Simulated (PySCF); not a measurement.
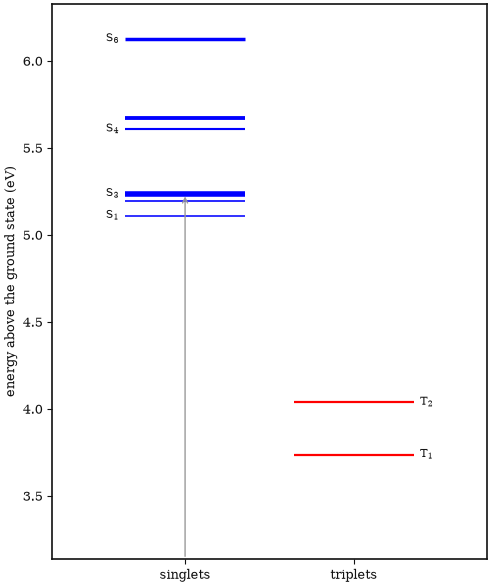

State diagram of C₄H₅NSe, SMILES Cc1ccn[se]1. Vertical TDDFT excitations, PBE0/def2-SVPD, PySCF, at a GFN2-xTB geometry (no frequency check), gas phase. Triplets in the Tamm-Dancoff approximation; only the lowest 6 singlets and 2 triplets were computed. Thicker singlet lines are brighter; the arrow marks the brightest. S0, at zero, lies below the range drawn.

Question: How many of the triplet levels drawn lie below S1?

Answer: 2 of 2 (T1 3.74 eV, T2 4.04 eV; S1 5.11 eV).

Question: What is the vertical gap between S1 and T1?

Answer: 1.37 eV: S1 at 5.11 eV, T1 at 3.74 eV.

Question: What character does the calculation give T1?

Answer: Mainly HOMO−1 → LUMO (79 %).

Caveats: the tight-binding geometry is rougher than a DFT one and adds to the error; spin-orbit coupling is left out, and with Se it can shift these levels and split any degenerate set; core orbitals are frozen in the response.

Time and hardware: the TDDFT PBE0/def2-SVPD run behind this (11 atoms in its input) took 21 s of wall time on one thread of Arm Neoverse V2, with a peak memory of 0.74 GiB. The host was shared with other jobs.
